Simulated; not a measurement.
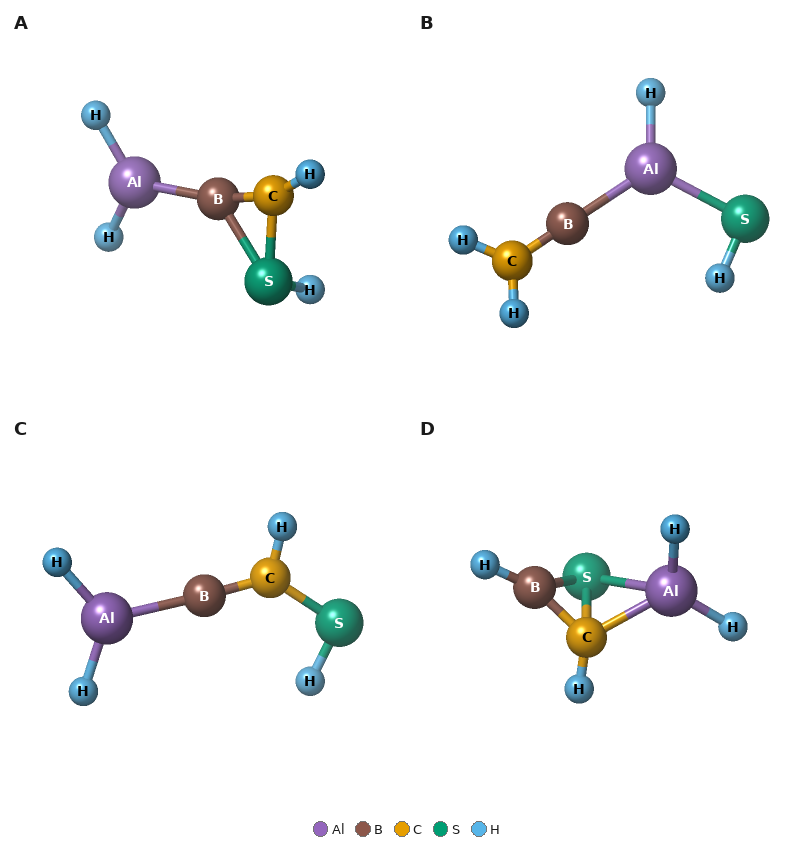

4 stationary structures of one formula. Geometries: PBE0-D4/def2-TZVP. Electronic energies: r2SCAN-D4/def2-TZVPP, without zero-point energy. No frequency run is at hand to confirm each as a minimum. Each is one conformer, not always the lowest.

Which structure is the most stable?

D is lowest (C1); B lies 0.378 eV above it (Cs), A lies 1.793 eV above it (C1), C lies 2.107 eV above it (Cs).

Run times: 4 timed runs behind this (r2SCAN-D4/def2-TZVPP; inputs of 8 atoms) took 4.3 to 6 s of wall time each, on 2 threads of Arm Neoverse V1. The hosts were shared with other jobs. The program was a development build.
